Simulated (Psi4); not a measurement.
# Run report: C$_{2}$H$_{5}$B, excited-state calculation

System: C$_{2}$H$_{5}$B.
Method: TDDFT (BHLYP)/def2-TZVPD, RKS (Psi4 1.11).

The geometry comes from this level: PBE0-D4/def2-TZVP.

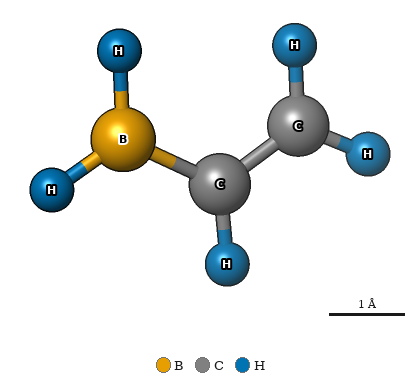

Fig. 1: The structure as given in the input (ball-and-stick view, seen at a tilt).

Input (c2h5b.inp)
```python
memory 1.6 GB

molecule {
  0 1
  B     -0.619200     0.876300    -0.693900
  C      0.322000     0.273500     0.357500
  C      0.459500    -1.054300     0.465500
  H     -1.226400     0.135900    -1.414800
  H     -0.762800     2.058300    -0.813400
  H      0.897400     0.899500     1.037300
  H     -0.092700    -1.722500    -0.189400
  H      1.114300    -1.523800     1.195500
  symmetry c1
}

set basis def2-TZVPD
set puream true
set scf_type df
set dft_radial_points 99
set dft_spherical_points 590
set save_jk true

from psi4.driver.procrouting.response.scf_response import tdscf_excitations
E, wfn = energy("bhhlyp", return_wfn=True)
states = tdscf_excitations(wfn, states=5, tda=False)
```

Hardware: 1 thread of AMD EPYC (Zen 3), 64 GiB of memory available, shared host.

Run as:
```bash
psi4 c2h5b.inp c2h5b.out -n 1
```

Log
```
Psi4 1.11 release

   => Loading Basis Set <=

    Name: DEF2-TZVPD
    Role: ORBITAL
    Keyword: BASIS

         ---------------------------------------------------------
                                   SCF
                              RKS Reference
                        1 Threads,   1525 MiB Core
         ---------------------------------------------------------

  ==> Geometry <==

    Molecular point group: c1
    Full point group: C1

    Geometry (in Angstrom), charge = 0, multiplicity = 1:

       Center              X                  Y                   Z               Mass
    ------------   -----------------  -----------------  -----------------  -----------------
         B           -0.681381932511     0.873202245970    -0.745097935052    11.009305360000
         C            0.259818067489     0.270402245970     0.306302064948    12.000000000000
         C            0.397318067489    -1.057397754030     0.414302064948    12.000000000000
         H           -1.288581932511     0.132802245970    -1.465997935052     1.007825032230
         H           -0.824981932511     2.055202245970    -0.864597935052     1.007825032230
         H            0.835218067489     0.896402245970     0.986102064948     1.007825032230
         H           -0.154881932511    -1.725597754030    -0.240597935052     1.007825032230
         H            1.052118067489    -1.526897754030     1.144302064948     1.007825032230

  Running in c1 symmetry.

  Rotational constants: A =      1.61635  B =      0.34203  C =      0.28229 [cm^-1]
  Rotational constants: A =  48457.09703  B =  10253.66076  C =   8462.88931 [MHz]
  Nuclear repulsion =   58.087442208705703

  Charge       = 0
  Multiplicity = 1
  Electrons    = 22
  Nalpha       = 11
  Nbeta        = 11

  ==> Algorithm <==

  SCF Algorithm Type is DF.
  DIIS enabled.
  MOM disabled.
  Fractional occupation disabled.
  Guess Type is SAD.
  Energy threshold   = 1.00e-06
  Density threshold  = 1.00e-06
  Integral threshold = 1.00e-12

  ==> Primary Basis <==

  Basis Set: DEF2-TZVPD
    Blend: DEF2-TZVPD
    Number of shells: 64
    Number of basis functions: 156
    Number of Cartesian functions: 174
    Spherical Harmonics?: true
    Max angular momentum: 3

  ==> DFT Potential <==

   => LibXC <=

    Version 7.1.2

   => Composite Functional: BHANDHLYP <=

    BHandHLYP Hyb-GGA Exchange-Correlation Functional

    Defined through Gaussian implementation.

    Deriv               =              1
    GGA                 =           TRUE
    Meta                =          FALSE

    Exchange Hybrid     =           TRUE
    MP2 Hybrid          =          FALSE

   => Exchange Functionals <=

    0.5000         Becke 88

   => Exact (HF) Exchange <=

    0.5000               HF

   => Correlation Functionals <=

    1.0000   Lee, Yang & Parr

   => LibXC Density Thresholds  <==

    XC_HYB_GGA_XC_BHANDHLYP:  1.00E-15

   => Molecular Quadrature <=

    Radial Scheme          =       TREUTLER
    Pruning Scheme         =           NONE
    Nuclear Scheme         =       TREUTLER

    Blocking Scheme        =         OCTREE
    BS radius alpha        =              1
    Pruning alpha          =              1
    Radial Points          =             99
    Spherical Points       =            590
    Total Points           =         447844
    Total Blocks           =           3175
    Max Points             =            256
    Max Functions          =            155
    Weights Tolerance      =       1.00E-15

   => Loading Basis Set <=

    Name: (DEF2-TZVPD AUX)
    Role: JKFIT
    Keyword: DF_BASIS_SCF

  ==> Integral Setup <==

  DFHelper Memory: AOs need 0.063 GiB; user supplied 0.063 GiB.
  SCF_SUBTYPE=INCORE selected. In-core MEM_DF algorithm will be used.
  Using in-core AOs.

  ==> MemDFJK: Density-Fitted J/K Matrices <==

    J tasked:                   Yes
    K tasked:                   Yes
    wK tasked:                   No
    Memory [MiB]:                64
    Algorithm:                 Core
    Schwarz Cutoff:           1E-12
    Mask sparsity (%):       0.2055
    Fitting Condition:        1E-10

   => Auxiliary Basis Set <=

  Basis Set: (DEF2-TZVPD AUX)
    Blend: DEF2-UNIVERSAL-JKFIT
    Number of shells: 105
    Number of basis functions: 315
    Number of Cartesian functions: 367
    Spherical Harmonics?: true
    Max angular momentum: 4

  Cached 50.0% of DFT collocation blocks in 0.916 [GiB].

  Minimum eigenvalue in the overlap matrix is 9.4477980965E-06.
  Reciprocal condition number of the overlap matrix is 8.3060336079E-07.
    Using symmetric orthogonalization.

  ==> Pre-Iterations <==

  SCF Guess: Superposition of Atomic Densities via on-the-fly atomic UHF (no occupation information).

   -------------------------
    Irrep   Nso     Nmo
   -------------------------
     A        156     156
   -------------------------
    Total     156     156
   -------------------------

  ==> Iterations <==

                           Total Energy        Delta E     RMS |[F,P]|

   @DF-RKS iter SAD:  -103.11798720338852   -1.03118e+02   0.00000e+00
   @DF-RKS iter   1:  -103.81526734256187   -6.97280e-01   3.71058e-03 DIIS/ADIIS
   @DF-RKS iter   2:  -103.86990637283057   -5.46390e-02   3.04971e-03 DIIS/ADIIS
   @DF-RKS iter   3:  -103.99573980012471   -1.25833e-01   3.00652e-04 DIIS/ADIIS
   @DF-RKS iter   4:  -103.99660946755672   -8.69667e-04   1.52145e-04 DIIS/ADIIS
   @DF-RKS iter   5:  -103.99686829132209   -2.58824e-04   3.53128e-05 DIIS
   @DF-RKS iter   6:  -103.99688683870649   -1.85474e-05   7.44653e-06 DIIS
   @DF-RKS iter   7:  -103.99688767407881   -8.35372e-07   1.29534e-06 DIIS
   @DF-RKS iter   8:  -103.99688770743093   -3.33521e-08   3.96111e-07 DIIS
  Energy and wave function converged.

  ==> Post-Iterations <==

   Electrons on quadrature grid:
      Ntotal   =   22.0000002864 ; deviation = 2.864e-07

    Orbital Energies [Eh]
    ---------------------

    Doubly Occupied:

       1A    -10.609354     2A    -10.571785     3A     -7.074102
       4A     -0.885678     5A     -0.681556     6A     -0.582384
       7A     -0.529038     8A     -0.473485     9A     -0.394707
      10A     -0.389391    11A     -0.343475

    Virtual:

      12A     -0.037118    13A      0.026113    14A      0.048516
      15A      0.054433    16A      0.067085    17A      0.096125
      18A      0.103458    19A      0.117321    20A      0.121500
      21A      0.143926    22A      0.144876    23A      0.147951
      24A      0.174610    25A      0.180182    26A      0.187930
      27A      0.205505    28A      0.208300    29A      0.232590
      30A      0.242539    31A      0.248222    32A      0.262165
      33A      0.263592    34A      0.272207    35A      0.282664
      36A      0.287763    37A      0.313800    38A      0.326941
      39A      0.335094    40A      0.351762    41A      0.354692
      42A      0.359778    43A      0.372100    44A      0.374207
      45A      0.389371    46A      0.390656    47A      0.399488
      48A      0.415873    49A      0.432771    50A      0.444814
      51A      0.463553    52A      0.473589    53A      0.476332
      54A      0.483545    55A      0.502560    56A      0.529960
      57A      0.536820    58A      0.559572    59A      0.578463
      60A      0.612285    61A      0.619028    62A      0.645936
      63A      0.679779    64A      0.705817    65A      0.707066
      66A      0.721121    67A      0.742872    68A      0.748747
      69A      0.763152    70A      0.770861    71A      0.816200
      72A      0.849942    73A      0.871621    74A      0.905216
      75A      0.939586    76A      0.978424    77A      0.994657
      78A      1.087423    79A      1.107831    80A      1.182471
      81A      1.206506    82A      1.233670    83A      1.251016
      84A      1.256152    85A      1.275820    86A      1.362902
      87A      1.400940    88A      1.478032    89A      1.523057
      90A      1.652542    91A      1.673304    92A      1.722760
      93A      1.781029    94A      1.891996    95A      1.909709
      96A      1.916245    97A      1.937926    98A      1.953152
      99A      1.961224   100A      1.992610   101A      1.995319
     102A      2.023238   103A      2.036175   104A      2.092174
     105A      2.101119   106A      2.105485   107A      2.164985
     108A      2.228035   109A      2.232710   110A      2.292846
     111A      2.360462   112A      2.366609   113A      2.452550
     114A      2.479480   115A      2.531642   116A      2.573450
     117A      2.576673   118A      2.604288   119A      2.667233
     120A      2.778998   121A      2.795418   122A      2.816143
     123A      2.919863   124A      3.002809   125A      3.006545
     126A      3.027324   127A      3.070206   128A      3.135384
     129A      3.200528   130A      3.205128   131A      3.254584
     132A      3.255706   133A      3.298211   134A      3.341271
     135A      3.400408   136A      3.448620   137A      3.531352
     138A      3.579447   139A      3.598502   140A      3.640351
     141A      3.678266   142A      3.686665   143A      3.810979
     144A      3.940833   145A      3.942987   146A      4.128310
     147A      4.329064   148A      4.448561   149A      4.502876
     150A      4.696091   151A      4.822708   152A      4.880369
     153A      5.101135   154A     15.181749   155A     22.710690
     156A     23.185913

    Final Occupation by Irrep:
              A
    DOCC [    11 ]
    NA   [    11 ]
    NB   [    11 ]

  @DF-RKS Final Energy:  -103.99688770743093

   => Energetics <=

    Nuclear Repulsion Energy =             58.0874422087057027
    One-Electron Energy =                -252.8510168192167669
    Two-Electron Energy =                  99.4468435885283526
    DFT Exchange-Correlation Energy =      -8.6801566854482228
    Empirical Dispersion Energy =           0.0000000000000000
    VV10 Nonlocal Energy =                  0.0000000000000000
    Total Energy =                       -103.9968877074309290

Computation Completed

Properties will be evaluated at   0.000000,   0.000000,   0.000000 [a0]

Properties computed using the SCF density matrix

 Multipole Moments:

 ------------------------------------------------------------------------------------
     Multipole            Electronic (a.u.)      Nuclear  (a.u.)        Total (a.u.)
 ------------------------------------------------------------------------------------

 L = 1.  Multiply by 2.5417464519 to convert [e a0] to [Debye]
 Dipole X            :         -0.0494751            0.2925249            0.2430497
 Dipole Y            :          0.6475218           -0.9903121           -0.3427903
 Dipole Z            :         -0.0325957            0.2973398            0.2647441
 Magnitude           :                                                    0.4966566

 ------------------------------------------------------------------------------------

	total time  =         31 seconds =       0.52 minutes

******************************************************************************************
**********                               WARNING                                **********
**********       The names of excited state variables changed between 1.5       **********
**********     and 1.6. For a quick solution, remove the symmetry specifier     **********
**********   from the variable name. For full details, see 'Notes on Psivars'   **********
**********                        in the documentation.                         **********
******************************************************************************************

         ---------------------------------------------------------
                         TDSCF excitation energies
         ---------------------------------------------------------

  ==> Options <==

     Residual threshold  : 1.0000e-04
     Initial guess       : denominators
     Reference           : RHF
     Solver type         : RPA (Hamiltonian)

  ==> Requested Excitations <==

      5 singlet states with A symmetry

  ==> Seeking the lowest 5 singlet states with A symmetry

                        Generalized Hamiltonian Solver

  ==> Options <==

    Max number of iterations        = 60
    Eigenvector tolerance           = 1.0000e-04
    Max number of expansion vectors = 1000

  => Iterations <=
                              Max[D[value]]     Max[|R|]   # vectors
  HamiltonianSolver iter   1:   3.05759e-01  3.12621e-01     20
  HamiltonianSolver iter   2:   2.86912e-02  7.75205e-02     30
  HamiltonianSolver iter   3:   1.35304e-03  2.24794e-02     40
  HamiltonianSolver iter   4:   1.21907e-04  8.02040e-03     50
  HamiltonianSolver iter   5:   1.64536e-05  2.09400e-03     60
  HamiltonianSolver iter   6:   5.90173e-07  4.44564e-04     70
  HamiltonianSolver iter   7:   2.70230e-08  1.02324e-04     76
  HamiltonianSolver iter   8:   1.19364e-09  8.12786e-05     78      Converged

******************************************************************************************
**********                               WARNING                                **********
**********  Length-gauge rotatory strengths are **NOT** gauge-origin invariant  **********
******************************************************************************************

                                    Excitation Energy         Total Energy        Oscillator Strength             Rotatory Strength
     #   Sym: GS->ES (Trans)        au              eV              au          au (length)    au (velocity)    au (length)    au (velocity)
    ---- -------------------- --------------- --------------- --------------- --------------- --------------- --------------- ---------------
     1        A->A (1 A)       0.21404         5.82425        -103.78285       0.0015          0.0014          0.0004          0.0004
     2        A->A (1 A)       0.21472         5.84289        -103.78217       0.0013          0.0013          0.0006          0.0006
     3        A->A (1 A)       0.22347         6.08098        -103.77342       0.3184          0.3177         -0.0011         -0.0010
     4        A->A (1 A)       0.28606         7.78404        -103.71083       0.0814          0.0873          0.0000          0.0000
     5        A->A (1 A)       0.29311         7.97580        -103.70378       0.0088          0.0089         -0.0000         -0.0000

Contributing excitations and de-excitations
Only contributions with abs(coeff) > 1.00e-01 will be printed:

Excited State    1 (1 A):   0.21404 au   212.88 nm f = 0.0015
  Sums of squares: Xssq =  1.001018e+00; Yssq =  1.018090e-03; Xssq - Yssq =  1.000000e+00
      9a  ->  12a     0.615782 (37.919%)
     10a  ->  12a     0.769328 (59.187%)

Excited State    2 (1 A):   0.21472 au   212.20 nm f = 0.0013
  Sums of squares: Xssq =  1.001068e+00; Yssq =  1.068122e-03; Xssq - Yssq =  1.000000e+00
      9a  ->  12a     0.768578 (59.071%)
     10a  ->  12a    -0.610233 (37.238%)
     10a  ->  16a    -0.100901 ( 1.018%)

Excited State    3 (1 A):   0.22347 au   203.89 nm f = 0.3184
  Sums of squares: Xssq =  1.015546e+00; Yssq =  1.554638e-02; Xssq - Yssq =  1.000000e+00
     11a  ->  12a     0.993190 (98.643%)

Excited State    4 (1 A):   0.28606 au   159.28 nm f = 0.0814
  Sums of squares: Xssq =  1.000289e+00; Yssq =  2.891878e-04; Xssq - Yssq =  1.000000e+00
     11a  ->  13a    -0.868848 (75.490%)
     11a  ->  14a     0.409902 (16.802%)
     11a  ->  15a     0.221170 ( 4.892%)

Excited State    5 (1 A):   0.29311 au   155.45 nm f = 0.0088
  Sums of squares: Xssq =  1.001280e+00; Yssq =  1.280205e-03; Xssq - Yssq =  1.000000e+00
      7a  ->  12a     0.110849 ( 1.229%)
      8a  ->  12a    -0.914328 (83.600%)
      8a  ->  16a     0.140352 ( 1.970%)
      9a  ->  16a     0.136395 ( 1.860%)
     10a  ->  16a     0.230252 ( 5.302%)
     11a  ->  13a     0.102315 ( 1.047%)

******************************************************************************************
**********                               WARNING                                **********
**********       The names of excited state variables changed between 1.5       **********
**********     and 1.6. For a quick solution, remove the symmetry specifier     **********
**********   from the variable name. For full details, see 'Notes on Psivars'   **********
**********                        in the documentation.                         **********
******************************************************************************************

    Psi4 run time: 0:05:10.28
```

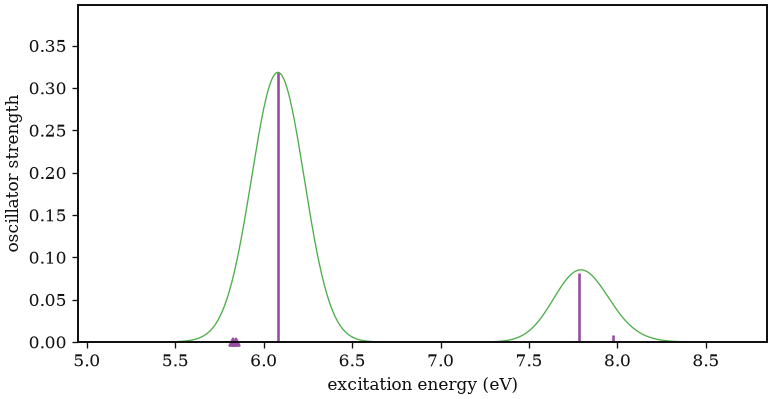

Fig. 2: Computed excitations as sticks (degenerate states added up, dark ones marked on the axis), with a Gaussian envelope of 0.35 eV full width at half maximum, scaled to the tallest. Of the 5 states the lowest lies at 5.82 eV (f = 0.002); the strongest line is at 6.08 eV, or 204 nm (f = 0.318).

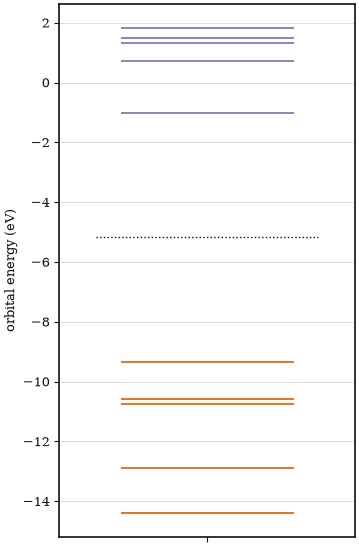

Fig. 3: Orbital energies near the frontier; the dotted line parts filled from empty levels, and levels within 0.02 eV of each other stand side by side. Highest filled −9.35 eV, lowest empty −1.01 eV, 8.34 eV apart.

Summary

- outcome: converged
- total energy: −103.996888 hartree
- basis functions: 156
- HOMO: −9.35 eV
- LUMO: −1.01 eV
- dipole moment: 1.26 D
- lowest excitation: 5.82 eV
- wall time: 5.2 min
- peak memory: 1.2 GiB
